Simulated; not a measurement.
# What BeGa2 (built on the sites of a database entry of SrGa2) distorts into

Which phase does BeGa2 (built on the sites of a database entry of SrGa2) fall into along its unstable mode, and how much energy does it gain?

Method: DFT LDA, scalar-relativistic, plane waves, norm-conserving pseudopotentials.

The structure was built from a prototype and need not be the compound's stable phase.

## 1. The structure

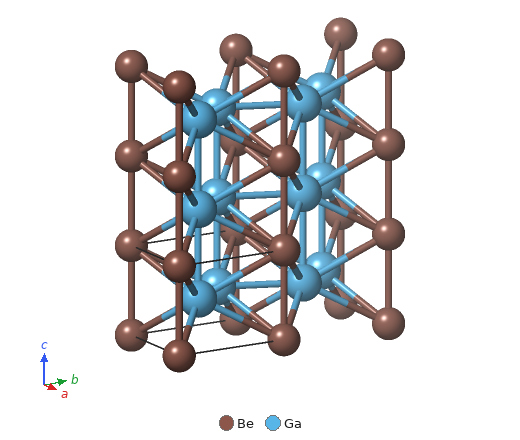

The cell as given, slightly off an axis (beryllium brown, gallium blue). 1×2×3 cells are drawn. Some periodic images of atoms are drawn too.

## 2. The dispersion

The cell comes from relaxations at this level that are not shown. Stability and thermal properties need the whole zone. Linear response on a 2×2×2 q mesh gives force constants as far as a supercell of that size would.

input.yaml

```yaml
crystal:
  lattice:
    - [4.4085804018, -3.75e-06, 0.0]
    - [-2.2042869533, 3.8179444975, 0.0]
    - [0.0, 0.0, 2.5559013397]
  atoms:
    - { symbol: Be, position: [0.0, 0.0, 0.0] }
    - { symbol: Ga, position: [0.3333333333, 0.6666666667, 0.5] }
    - { symbol: Ga, position: [0.6666666667, 0.3333333333, 0.5] }
kpoints:
  mp_grid: { grid: [12, 12, 16] }
hamiltonian:
  xc: lda
  pseudopotentials: { kind: nc }
scf:
  occupations: { method: methfessel_paxton, width: 0.2 }
output:
  eigenvalues: true
phonons:
  method: dfpt
  qmesh: [2, 2, 2]
  temperatures: { t_max: 1000, t_step: 50 }
  qpath:
    path:
      - [[0.0, 0.0, 0.0], [0.5, 0.0, 0.0], [0.33333333, 0.33333333, 0.0], [0.0, 0.0, 0.0], [0.0, 0.0, 0.5], [0.5, 0.0, 0.5], [0.33333333, 0.33333333, 0.5], [0.0, 0.0, 0.5]]
      - [[0.5, 0.0, 0.5], [0.5, 0.0, 0.0]]
      - [[0.33333333, 0.33333333, 0.5], [0.33333333, 0.33333333, 0.0]]
    npoints: 10
```

Started as:

```console
> dft run input.yaml --threads 8 --pin off --max-ram 14336MiB --backend cpu --events-out ev --progress --plain --runs-dir out
```

The log of the run:

```text
Warning: phonons: the dynamical matrix that this run interpolates holds no multipole term above the dipole-dipole one, and a site of this crystal is no centre of inversion, so its interpolated transverse optical and acoustic branches and sound speeds can stay off near Gamma, and the density of states and the thermodynamics with them. What a run solves at a wave vector of phonons.qpoints, Gamma apart, where the deck admits one, is free of this, and under fd what a larger phonons.supercell samples
Engine: dft, aarch64-unknown-linux-gnu
Pseudopotentials: kind: nc
Pseudopotential: Be, nc, valence charge 4, recommended cutoff 1197.300995 eV (normal), Be.nc.paw (PseudoDojo's, or run here from an input of PseudoDojo's: the run reads no file of this project's for it)
Pseudopotential: Ga, nc, valence charge 13, recommended cutoff 1088.45545 eV (normal), Ga.nc.paw (PseudoDojo's, or run here from an input of PseudoDojo's: the run reads no file of this project's for it)
Functional definition: SPW92
  exchange = slater_x
  correlation = pw_c
Crystal: 3 atoms, lattice volume = 43.020 Å³
Basis set: ecut = 1197.300995 eV, 4011 PW (Γ), exchange–correlation on 100×100×60 points (8 copies of the dense FFT grid, shifted against one another)
Bands: 19, of which v1, the nominal top of the filled ones, is band 15 counted from 1 (14 counted from 0)
Symmetry: 24 space group operations
k-points: 171 of 2304
Non-local potential: Be, projectors of the file, l = 0: 2, l = 1: 2
Non-local potential: Ga, projectors of the file, l = 0: 2, l = 1: 2, l = 2: 2
Initial density: superposition of atomic densities (chi_scale 0.1, normalization cell, long waves kept (reshape's long-wave potential 0.00 eV rms))
Initial wavefunctions: pseudopotential atomic-orbital guess
Functional: x = slater, c = lda
SCF iter   1: F=—  HF=-4531.214599 eV  |F-HF|=—  |Δ(HF+E_count)|=         —  Δρ=3.30e-2  dr2=4.00e-1  ethr=3.10e-3  ⟨swp⟩=5.8  Hψ=15821  notcnv=0
preconditioner: auto → none  [metal: Δε(μ)=0.027 eV  Ē_g=14.952 eV  σ=0.200 eV  W_gap=0.12  n_scr=8 (ndim 8)  ℏωp=30.0 eV  f_vac=0.000  D(μ)=0.82/eV (n_scr^D=6)  sad-step TF]
SCF iter   2: F=—  HF=-4531.091993 eV  |F-HF|=—  |Δ(HF+E_count)|=   1.23e-1  S|Δr|=    0.00e0  Δρ=1.69e-2  dr2=1.14e-1  ethr=1.33e-3  ⟨swp⟩=1.1  Hψ=4627  notcnv=0
SCF iter   3: F=—  HF=-4531.054604 eV  |F-HF|=—  |Δ(HF+E_count)|=   3.74e-2  S|Δr|=    0.00e0  Δρ=2.90e-3  dr2=1.47e-3  ethr=3.80e-4  ⟨swp⟩=2.1  Hψ=5608  notcnv=0  defer=6
SCF iter   4: F=—  HF=-4531.054561 eV  |F-HF|=—  |Δ(HF+E_count)|=   4.31e-5  S|Δr|=    0.00e0  Δρ=8.45e-4  dr2=9.25e-4  ethr=4.91e-6  ⟨swp⟩=2.5  Hψ=5771  notcnv=0  defer=4
SCF iter   5: F=—  HF=-4531.054250 eV  |F-HF|=—  |Δ(HF+E_count)|=   3.11e-4  S|Δr|=    0.00e0  Δρ=2.58e-4  dr2=9.72e-6  ethr=3.08e-6  ⟨swp⟩=2.0  Hψ=3814  notcnv=0  defer=5
SCF iter   6: F=—  HF=-4531.054262 eV  |F-HF|=—  |Δ(HF+E_count)|=   1.19e-5  S|Δr|=    0.00e0  Δρ=5.49e-5  dr2=3.72e-7  ethr=3.24e-8  ⟨swp⟩=2.1  Hψ=5297  notcnv=0  defer=5
SCF iter   7: F=—  HF=-4531.054197 eV  |F-HF|=—  |Δ(HF+E_count)|=   6.45e-5  S|Δr|=    0.00e0  Δρ=7.10e-6  dr2=5.27e-9  ethr=1.24e-9  ⟨swp⟩=2.0  Hψ=5402  notcnv=0  defer=9
SCF iter   8: F=—  HF=-4531.054197 eV  |F-HF|=—  |Δ(HF+E_count)|=   2.32e-9  S|Δr|=    0.00e0  Δρ=4.91e-7  dr2=4.43e-11  ethr=1.76e-11  ⟨swp⟩=2.0  Hψ=5259  notcnv=0  defer=9
SCF iter   9: F=-4531.054197 eV  HF=-4531.054197 eV  |F-HF|=1.82e-12  |Δ(HF+E_count)|=  2.36e-11  S|Δr|=    0.00e0  Δρ=3.55e-8  dr2=2.22e-13  ethr=1.00e-12  ⟨swp⟩=6.7  Hψ=17120  notcnv=0
SCF 1 converged in 9 iterations: F = -4531.054197 eV  dr2 = 2.22e-13
Initial density: read from a saved state, or passed on in memory by an earlier SCF of this step, an earlier step, the calling program or the single point that the run made first
iter 1 solved again at ethr=7.86e-8 eV; its pass at ethr=3.10e-3 eV (dr2=2.36e-5 eV) is discarded
SCF iter   1: F=—  HF=-4531.054257 eV  |F-HF|=—  |Δ(HF+E_count)|=         —  Δρ=4.24e-7  dr2=1.74e-11  ethr=7.86e-8  ⟨swp⟩=3.0  Hψ=25779  notcnv=0
eigensolver tolerance schedule: the retry pair's looser diagonalisation over-reported the residual by 1353539.96 of it (diagonalisation noise at an unbounded share of the residual, at the tolerance the schedule requests for it); recorded, not acted on — ethr = c·dr2/N_el stays at c = 1.0e-1
preconditioner: auto → none  [metal: Δε(μ)=0.055 eV  Ē_g=15.640 eV  σ=0.200 eV  W_gap=0.23  n_scr=8 (ndim 8)  ℏωp=30.0 eV  f_vac=0.000  D(μ)=0.79/eV (n_scr^D=6)]
SCF iter   2: F=—  HF=-4531.054197 eV  |F-HF|=—  |Δ(HF+E_count)|=   5.90e-5  S|Δr|=    0.00e0  Δρ=2.76e-7  dr2=1.31e-11  ethr=1.00e-12  ⟨swp⟩=3.2  Hψ=8511  notcnv=0
SCF iter   3: F=-4531.054197 eV  HF=-4531.054197 eV  |F-HF|=4.55e-12  |Δ(HF+E_count)|=  5.46e-12  S|Δr|=    0.00e0  Δρ=1.63e-7  dr2=3.96e-12  ethr=1.00e-12  ⟨swp⟩=2.8  Hψ=8081  notcnv=0
SCF 2 converged in 3 iterations: F = -4531.054197 eV  dr2 = 3.96e-12
phonons: the bands overlap, so this run is a metal and interpolates without the dipole-dipole term. If the crystal is really an insulator or semiconductor, its LO-TO splitting is missing
NSCF: frozen V_eff on 171 k-points
WARN: eigensolver did not converge in 13 slots of this pass, the one above among them; of largest residual over every band (k=155): 1 band(s) unlocked (lowest unlocked band 18, counted from 0; max residual 2.81e-4 eV among the unlocked bands, 2.81e-4 eV over every band); of lowest unlocked band (k=57): band 18
NSCF: frozen V_eff on 666 k-points
DFPT response loops at q = (0, 0, 0) (fractional): preconditioner auto → Kerker (q_TF=auto, 2.569 Å⁻¹) (partly filled bands, converged f_vac=0.000); β = 1.00, the filter's whole step (`scf.mixing.beta` (0.50) is not read by the response loops under this deck's `scf.mixing.preconditioner`; to damp them name `kerker` or `kerker_dos`, under which they read `scf.mixing.beta`, and type it under 1.00, their step now; both keys bind the ground state too); Broyden in place of MSR1
NSCF: frozen V_eff on 1332 k-points
DFPT response loops at q = (0, 0, -0.5) (fractional): mixed as the last ones told, above
NSCF: frozen V_eff on 1332 k-points
DFPT response loops at q = (0, -0.5, 0) (fractional): mixed as the last ones told, above
NSCF: frozen V_eff on 1332 k-points
DFPT response loops at q = (0, -0.5, -0.5) (fractional): mixed as the last ones told, above
SCF converged after 9 iterations
Stability not checked: this state was not tested for a lower state beside it, because cold or Methfessel-Paxton smearing, or corrected tetrahedra, fill the levels in a way that the test cannot read (fill_not_monotonic; see scf.lower_state_search)
Free energy (F): -4531.054197 eV
Harris-Foulkes:  -4531.054197 eV  (|F-HF|=1.82e-12)
Internal energy: -4531.055121 eV  (E = F + TS)
E sigma→0 (E₀):  -4531.054428 eV
Entropy (-TS):   0.000924 eV (0.308 meV/atom)
Fermi energy:    11.370572 eV
--- Per-component energies (eV) ---
  E_band       = -201.362079
  E_kinetic    = 3631.673928
  E_local      = -3123.377178  (includes V_loc(G=0)·N_el)
  E_nonlocal   = -2291.037949
  E_hartree    = 1197.153050
  E_xc         = -1182.715917
  E_vxc        = -812.926950  (∫ρ·V_xc dr)
  E_ewald      = -2762.751055
  E_smearing   = 0.000924  (= −TS)
  E_closure    = 0.000000  (closes the sum)
  Σ components = -4531.054197   (vs F -4531.054197, Δ=0.00e0)
--- Band table (eV; the first three rows and the last of 171) ---
  k-point 0: bands = [... 11 lower, -0.7007, 8.8008, 9.4172, 9.4172, 10.0302, 10.0302, 11.4175, 19.6602]
  k-point 1: bands = [... 11 lower, -0.6132, 8.8748, 9.5150, 9.5150, 10.1178, 10.1178, 11.4605, 18.6610]
  k-point 2: bands = [... 11 lower, -0.3485, 9.0988, 9.8053, 9.8053, 10.3798, 10.3798, 11.5856, 16.7018]
  k-point 170: bands = [... 11 lower, 7.7348, 7.7348, 8.1228, 8.4173, 8.4173, 11.6385, 16.3155, 17.2572]
--- Phonons (Γ-DFPT): 4 representative perturbations + reference (Σ response iterations 12) ---
  ASR residual: 3.541e-5 → 0.000e0 eV/Å²; symmetrization residual: 5.428e-6 eV/Å²
  ASR residual per site (eV/Å²): 1.63e-5 3.54e-5 3.54e-5
  Γ frequencies (cm⁻¹): -58.65 -58.65 -42.99 0.00 0.00 0.00 20.16 192.71 192.71
--- Phonons (arbitrary-q DFPT): 4 irreducible q on the 2×2×2 mesh ---
  q = [0.0000, 0.0000, 0.0000] (star 1, of the zone-centre solve; hermiticity 2.27e-6, symmetrization 3.20e-7): -58.65 -58.65 -42.99 -0.00 -0.00 0.00 20.16 192.71 192.71
  q = [0.0000, 0.0000, -0.5000] (star 1, 4 solved perturbations in 1674 linear systems a pass and spin channel, the states on 666 of 2304 k-point pairs; hermiticity 1.92e-7, symmetrization 9.59e-8, the responses' own estimated error 1.5e-5 eV/Å²): -183.18 -183.18 -49.98 -49.98 119.06 155.05 155.05 197.10 235.33
  q = [0.0000, -0.5000, 0.0000] (star 3, 6 solved perturbations in 3438 linear systems a pass and spin channel, the states on 666 of 2304 k-point pairs; hermiticity 2.03e-7, symmetrization 1.77e-7, the responses' own estimated error 1.9e-5 eV/Å²): -153.44 -117.48 -67.54 -51.19 -35.17 -34.09 99.68 172.92 213.04
  q = [0.0000, -0.5000, -0.5000] (star 3, 6 solved perturbations in 3438 linear systems a pass and spin channel, the states on 666 of 2304 k-point pairs; hermiticity 1.29e-7, symmetrization 9.68e-8, the responses' own estimated error 1.6e-5 eV/Å²): -118.70 -71.74 27.61 83.48 134.56 182.95 185.86 216.16 232.66
  sum rule: each row above includes the acoustic sum rule's correction from the zone centre's row sums; it moved no ω² by more than (0.70 cm⁻¹)²
  mesh force constants: q→R imaginary residual 1.70e-17; ASR residual 3.541e-5 → 0.000e0 eV/Å²; symmetrization residual 7.105e-15 eV/Å²
  interpolated dispersion: 93 rows × 9 modes
  density of states and harmonic sums: on the 16×16×24 q-mesh, interpolated from the force constants of a 2×2×2 supercell (no non-analytic term)
  largest difference from the sums on the solved wave vectors: F 8.98e-2 eV, S 1.36e-4 and C_V 4.76e-5 eV/K
  zero-point energy: 0.048053 eV/cell   skipped modes (ω ≤ 0): 1480, of them read as no rigid motion or as one in doubt: 1477 (3.708e0 modes/cell left out, lowest -183.18 cm⁻¹)   left out of the sums: 4.12e-1 of the cell's modes: C_V's classical limit lies that fraction below 3 k_B per atom; for a crystal, a wire or a layer, F and S can be off by more, and a phonons.interpolated_qmesh denser along its periods is the remedy for the sampling
```

Wall time 5.4 min (8 threads of Arm Neoverse V2, shared host); peak memory 4.6 GiB.

Numbers from this step:

| Quantity | Value |
| --- | --- |
| volume per atom | 14.34 Å³ |
| gap on the k-mesh | 0 eV |
| sum-rule residual before enforcement | 3.54e-5 eV/Å² |
| lowest frequency on the path | -183.2 cm⁻¹ |
| point group | 6/mmm |
| highest frequency on the path or at a solved wavevector | 235.3 cm⁻¹ |
| highest optical mode at the zone centre (no LO-TO term) | 192.7 cm⁻¹ |
| lowest optical zone-centre mode | -58.65 cm⁻¹ |
| lowest mode on the q mesh (acoustic modes at Γ apart) | -183.2 cm⁻¹ |

Frequencies (cm⁻¹) solved at each irreducible wavevector; negative means imaginary. Frequencies by wavevector, by row:

```csv
q in reciprocal lattice units,star,mode 1,mode 2,mode 3,mode 4,mode 5,mode 6,mode 7,mode 8,mode 9
0 0 0,1,-58.6,-58.6,-43,0,0,0,20.2,192.7,192.7
0 0 -0.5,1,-183.2,-183.2,-50,-50,119.1,155.1,155.1,197.1,235.3
0 -0.5 0,3,-153.4,-117.5,-67.5,-51.2,-35.2,-34.1,99.7,172.9,213
0 -0.5 -0.5,3,-118.7,-71.7,27.6,83.5,134.6,182.9,185.9,216.2,232.7
```

Interpolated from a 2×2×2 q mesh, rough between the solved points. The phonon branches at the labelled points (cm⁻¹):

```csv
point,branch 1,branch 2,branch 3,branch 4,branch 5,branch 6,branch 7,branch 8,branch 9
Γ,-59,-59,-43,0,0,0,20,193,193
M,-153,-118,-68,-51,-35,-34,100,173,213
K,-162,-96,-96,-81,-37,-37,148,148,212
Γ,-59,-59,-43,0,0,0,20,193,193
A,-183,-183,-50,-50,119,155,155,197,235
L,-119,-72,28,84,135,183,186,216,233
H,-74,-57,-57,122,122,160,204,225,225
A,-183,-183,-50,-50,119,155,155,197,235
jump to L,-119,-72,28,84,135,183,186,216,233
M,-153,-118,-68,-51,-35,-34,100,173,213
jump to H,-74,-57,-57,122,122,160,204,225,225
K,-162,-96,-96,-81,-37,-37,148,148,212
```

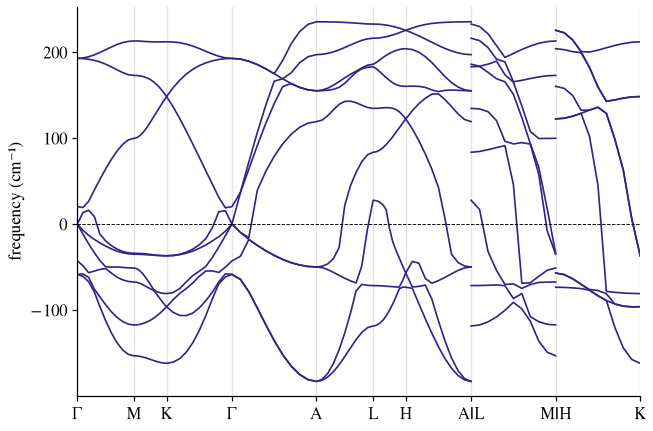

Phonon branches along the path.

Symmetry leaves 4 wavevectors to solve. The lowest mode among them, the acoustic zeros apart, lies at q = (0, 0, -0.5) and is imaginary, 183.2i cm⁻¹, so the energy falls along it.

## 3. The mode frozen in, largest atomic shift 0 Å

The mode followed lies at q = (0, -0.5, 0) with frequency 153.4i cm⁻¹, one of the unstable modes though not the softest. At small amplitude the distorted cell has space group no. 59 by a symmetry search on the positions. The undistorted cell that holds it gives the zero of energy on the same k mesh.

System of this step: BeGa2 (built on the sites of a database entry of SrGa2). The structure is hexagonal, space group P6/mmm (No. 191). The conventional cell has a = 4.409 Å, b = 4.409 Å, c = 2.556 Å, α = 90.00°, β = 90.00°, γ = 120.00°. Nearest to Be lie 2 Be at 2.56 Å and 12 Ga at 2.85 Å. Nearest to Ga lie 5 Ga at 2.55 to 2.56 Å and 6 Be at 2.85 Å. Farther neighbours are not listed.

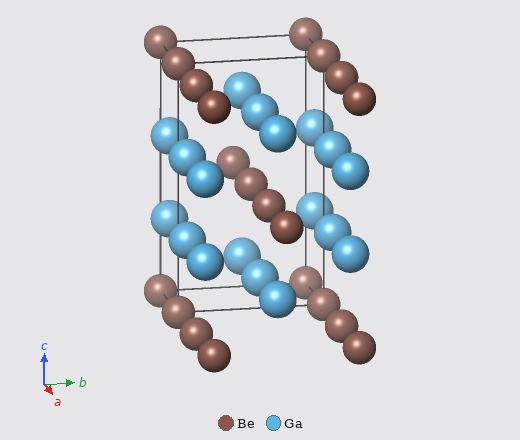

The cell of this step (beryllium brown, gallium blue). 3×1×1 cells are drawn. Some periodic images of atoms are drawn too.

input.yaml

```yaml
crystal:
  lattice:
    - [0.0, 0.0, 2.5559013397]
    - [4.4085804018, -3.75e-06, 0.0]
    - [6.4951e-06, 7.6358852451, 0.0]
  atoms:
    - { symbol: Be, position: [0.0, 0.0, 0.0] }
    - { symbol: Be, position: [0.0, 0.5, 0.5] }
    - { symbol: Ga, position: [0.5, 0.0, 0.3333333333] }
    - { symbol: Ga, position: [0.5, 0.5, 0.8333333333] }
    - { symbol: Ga, position: [0.5, 0.5, 0.1666666667] }
    - { symbol: Ga, position: [0.5, 0.0, 0.6666666667] }
kpoints:
  mp_grid: { grid: [14, 8, 6] }
hamiltonian:
  xc: lda
  pseudopotentials: { kind: nc }
scf:
  occupations: { method: methfessel_paxton, width: 0.2 }
output:
  forces: true
  stress: true
  eigenvalues: true
```

The log of the run:

```text
[...]
Crystal: 6 atoms, lattice volume = 86.040 Å³
Basis set: ecut = 1197.300995 eV, 8045 PW (Γ)
Bands: 36, of which v1, the nominal top of the filled ones, is band 30 counted from 1 (29 counted from 0)
Symmetry: 16 space group operations
[...]
k-points: 160 of 672
[...]
k-point 0: bands = [... 26 lower, 8.0730, 8.8013, 9.4172, 9.4177, 10.0298, 10.0301, 11.4165, 16.2607, ... 2 higher]
  k-point 1: bands = [... 26 lower, 7.7462, 8.1285, 8.8297, 9.3745, 10.7349, 10.7504, 12.0564, 15.3213, ... 2 higher]
  k-point 2: bands = [... 26 lower, 7.1977, 8.1496, 8.2949, 8.9497, 11.8014, 11.8293, 13.5015, 14.0731, ... 2 higher]
  k-point 159: bands = [... 26 lower, 7.5073, 7.5073, 9.1943, 9.1943, 11.8941, 11.8941, 12.3029, 12.3029, ... 2 higher]
[key lines of the parts left out:]
SCF converged after 7 iterations
Free energy (F): -9062.086640 eV
Fermi energy:    11.339640 eV
P = ⅓ Tr σ = 0.0498 GPa (0.498 kbar)
```

Wall time 8.3 s (8 threads); peak memory 1.7 GiB; 64 s of CPU time.

This step gave:

| Quantity | Value |
| --- | --- |
| pressure | 0.04978 GPa |
| energy from the undistorted cell | 0 meV/atom |

The run ends at a pressure of 0.05 GPa, with forces up to 0.0022 eV/Å.

## 4. The mode frozen in, largest atomic shift 0.6 Å

The atoms are moved along the unstable eigenvector, the largest shift by 0.6 Å, with the cell fixed.

input.yaml, the sections that differ from step 3:

```yaml
crystal:
  lattice:
    - [0.0, 0.0, 2.5559013397]
    - [4.4085804018, -3.75e-06, 0.0]
    - [6.4951e-06, 7.6358852451, 0.0]
  atoms:
    - { symbol: Be, position: [-0.2347508453, 0.0, 0.0] }
    - { symbol: Be, position: [0.2347508453, 0.5, 0.5] }
    - { symbol: Ga, position: [0.5001586024, 0.0, 0.3333333333] }
    - { symbol: Ga, position: [0.4998413976, 0.5, 0.8333333333] }
    - { symbol: Ga, position: [0.4998413976, 0.5, 0.1666666667] }
    - { symbol: Ga, position: [0.5001586024, 0.0, 0.6666666667] }
# kpoints, hamiltonian, scf, output: as in step 3
```

The log of the run:

```text
[...]
Crystal: 6 atoms, lattice volume = 86.040 Å³
Basis set: ecut = 1197.300995 eV, 8045 PW (Γ)
Bands: 36, of which v1, the nominal top of the filled ones, is band 30 counted from 1 (29 counted from 0)
Symmetry: 8 space group operations
[...]
k-points: 160 of 672
[...]
k-point 0: bands = [... 26 lower, 8.0853, 8.7269, 9.3453, 9.3552, 9.9698, 9.9727, 11.4999, 16.2274, ... 2 higher]
  k-point 1: bands = [... 26 lower, 7.6719, 8.1396, 8.7627, 9.3332, 10.6941, 10.6957, 12.0927, 15.2853, ... 2 higher]
  k-point 2: bands = [... 26 lower, 7.1176, 8.0773, 8.3024, 8.9359, 11.7771, 11.7820, 13.4932, 14.0420, ... 2 higher]
  k-point 159: bands = [... 26 lower, 7.7392, 7.7392, 9.0498, 9.0498, 11.1492, 11.1492, 12.0201, 12.0201, ... 2 higher]
[key lines of the parts left out:]
SCF converged after 8 iterations
Free energy (F): -9062.220921 eV
Fermi energy:    11.229347 eV
P = ⅓ Tr σ = 1.0621 GPa (10.621 kbar)
```

Elapsed: 9.9 s, on 8 threads; peak memory 1.7 GiB.

Numbers from this step:

```yaml
pressure: 1.062 GPa
energy_from_the_undistorted_cell: -22.28 meV/atom
```

The energy, extrapolated to zero smearing, is -22.28 meV/atom against the undistorted cell.

The run ends at a pressure of 1.06 GPa, with forces up to 0.070 eV/Å.

## 5. Energy along the mode, all amplitudes (two of the runs are shown above)

An imaginary frequency means negative curvature, so the energy should fall and then rise again as anharmonic terms take over.

Numbers from this step:

* depth at the lowest point sampled: 22.28 meV/atom
* largest atomic shift at that point: 0.6 Å

The energy from the parent by largest atomic shift:

```csv
largest atomic shift (Å),energy from the parent (meV/atom)
0.000,0
0.040,-0.214
0.080,-0.847
0.140,-2.52
0.220,-5.88
0.320,-11.0
0.450,-17.5
0.600,-22.3
```

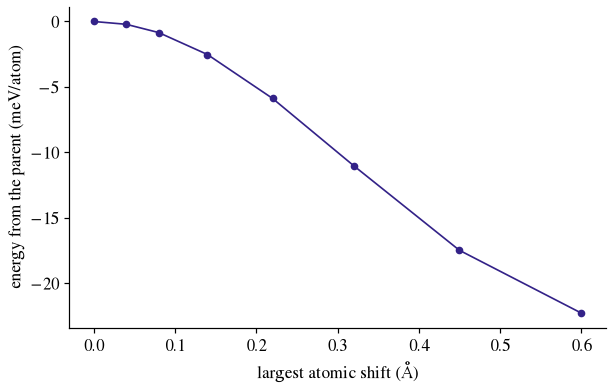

Energy from the parent against largest atomic shift.

Displacement at unit largest shift by atom:

```csv
atom,x (Å),y (Å),z (Å),size
Be1,0.00,0.00,-1.00,1.00
Be2,0.00,0.00,1.00,1.00
Ga3,0.00,0.00,0.00,0.00
Ga4,0.00,0.00,0.00,0.00
Ga5,0.00,0.00,0.00,0.00
Ga6,0.00,0.00,0.00,0.00
```

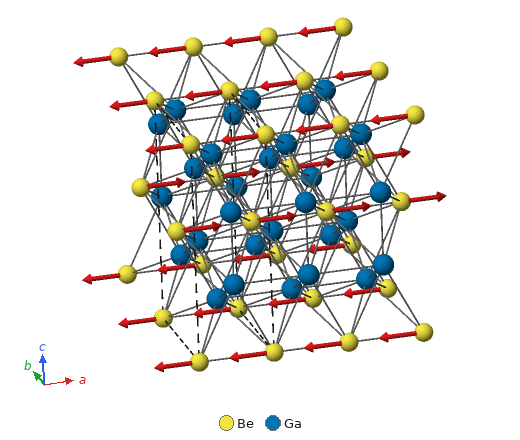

Displacement at unit largest shift as arrows, the longest 1 Å. 3×2×1 cells are drawn. Some periodic images of atoms are drawn too.

The lowest of the steps tried is the last one, at 0.6 Å, 22.3 meV/atom below the parent; the bottom of the well need not coincide with a step.

[end of part 1 of 3]

[Logs are printed without paths, hosts, clocks, repeated set-up lines and the standing remarks that a program may print on its own settings, such as how far it seeks lower states.]

[Hosts, paths, dates, database ids (printed as entryN), source tags and the programs' standing remarks are cut or masked in the printed files.]
